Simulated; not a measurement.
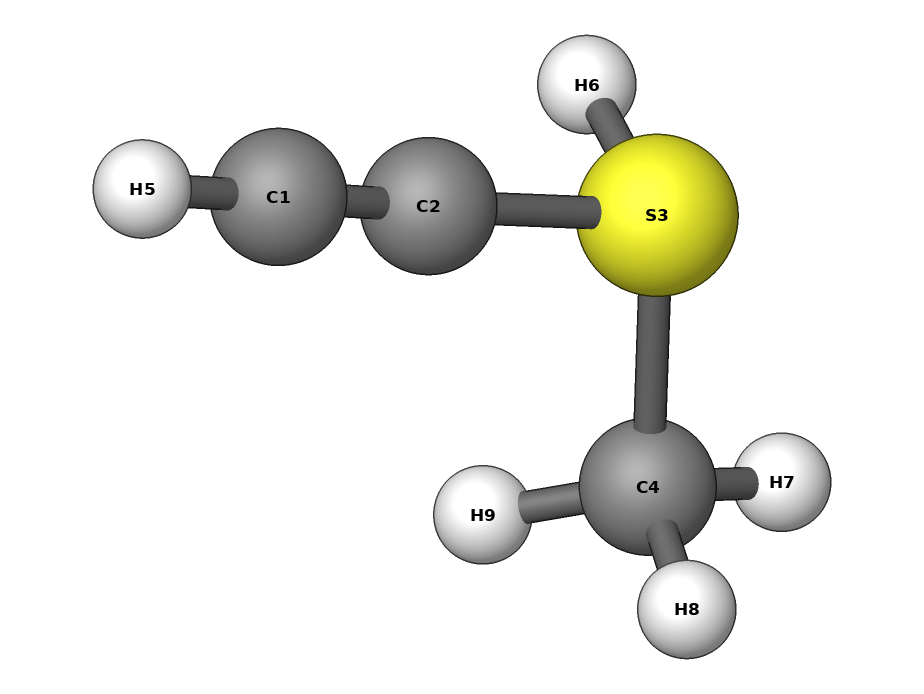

The questions are on Mulliken charges. Charge +1, singlet. Computed geometry: PBE-D4/def2-SVP optimisation. No frequency run is at hand to confirm it as a minimum. Properties computed with RKS PBE-D4/def2-SVP.

List the Mulliken charges.

```json
{"atom": "C1", "value (e)": "−0.24"}
{"atom": "C2", "value (e)": "0.25"}
{"atom": "S3", "value (e)": "0.35"}
{"atom": "C4", "value (e)": "−0.16"}
{"atom": "H5", "value (e)": "0.11"}
{"atom": "H6", "value (e)": "0.20"}
{"atom": "H7", "value (e)": "0.16"}
{"atom": "H8", "value (e)": "0.17"}
{"atom": "H9", "value (e)": "0.16"}
```

Mulliken values depend strongly on the basis set and can even reverse the polarity of a bond.

The run behind this (9 atoms in its input) took 9 s (wall time) on 2 threads of Arm Neoverse V2. The host was shared with other jobs. The program was a development build.
